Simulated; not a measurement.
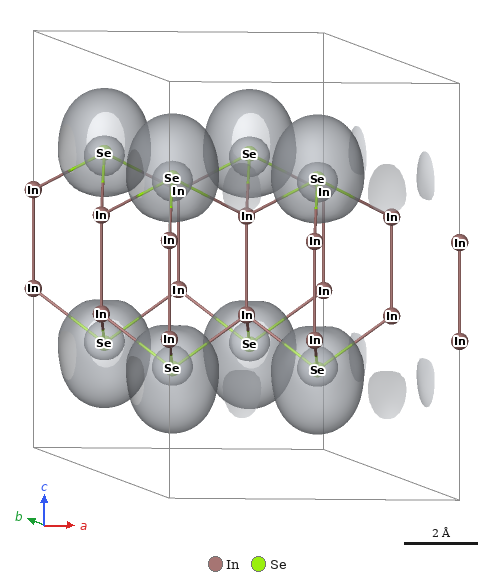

*InSe (slab). Isosurface of the electron localisation function at 0.65 (grey), seen slightly off an axis. Core shells and regions of very low density are left out. Sticks mark near contacts.*

Theory: DFT PBE+D3(BJ), scalar-relativistic, plane waves, PAW.

Q: Describe the localisation domains.

A: The ELF exceeds this value in two regions wrapped around Se (the valence shell of each), counted in one cell of 4 atoms. Counts are for one cell; the picture repeats the cell along the surface. Along the contacts the grid gives the following. In–Se (2.66 Å): the ELF is about 0.50 at the midpoint. In–In (2.80 Å): the ELF reaches about 0.55 near the midpoint.

Q: Metal or insulator at this level of theory?

A: It is gapped, with a Kohn–Sham gap of 1.6 eV on the k-point mesh, an upper bound to the gap of this method.

Timing: the PBE+D3(BJ) single point behind this (4 atoms in its input) took 65 s (wall time) on 2 threads of Intel Xeon at 2.5 GHz (Skylake/Cascade Lake), with a peak memory of 0.79 GiB. The host was shared, and the program was a development build.
